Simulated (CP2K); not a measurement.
# C 1s spectrum of vinylketene

The C K edge of one free molecule of vinylketene (C₄H₄O), computed by linear-response time-dependent DFT in CP2K (PBE with 45 % exact exchange, aug-cc-pVDZ basis) at a relaxed geometry; the core level is corrected by the GW2X method. Each line is drawn as a Gaussian of 0.5 eV full width. Dashed lines mark the ionisation thresholds.

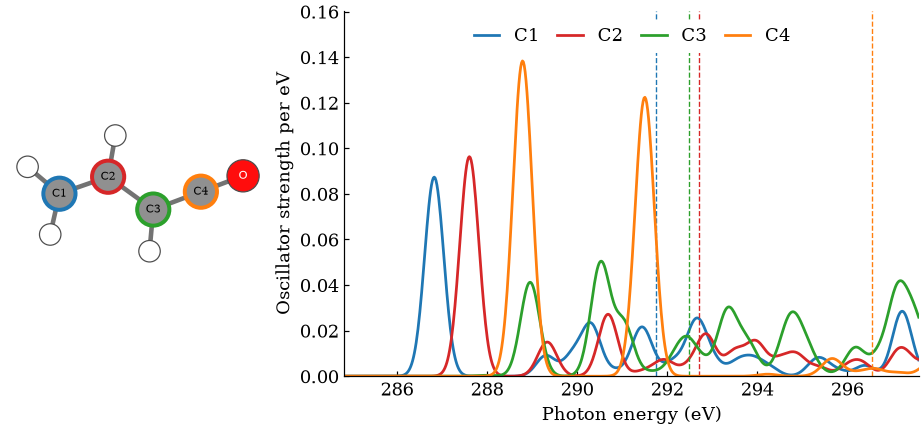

The first maxima lie at 286.8 eV for C1 (bonded to C and two H), 287.6 eV for C2 (bonded to two C and H), 288.8 eV for C4 (bonded to C and O) and 289.0 eV for C3 (bonded to two C and H). The level of C4 is the deepest: its ionisation energy, 296.5 eV, exceeds that of C1 by 4.8 eV. Against measured spectra such C 1s lines come out up to 2.5 eV too high, by how much varies from molecule to molecule. Vibrations aren't included. Above the threshold the continuum is cut into single lines by the finite basis, so their positions mean little.

Cost of the run (CP2K, core-level spectrum, PBEh(45%), all-electron, C4H4O, 9 atoms, basis aug-cc-pVDZ): 29 s of wall time on 2 threads of Arm Neoverse V1, shared host.
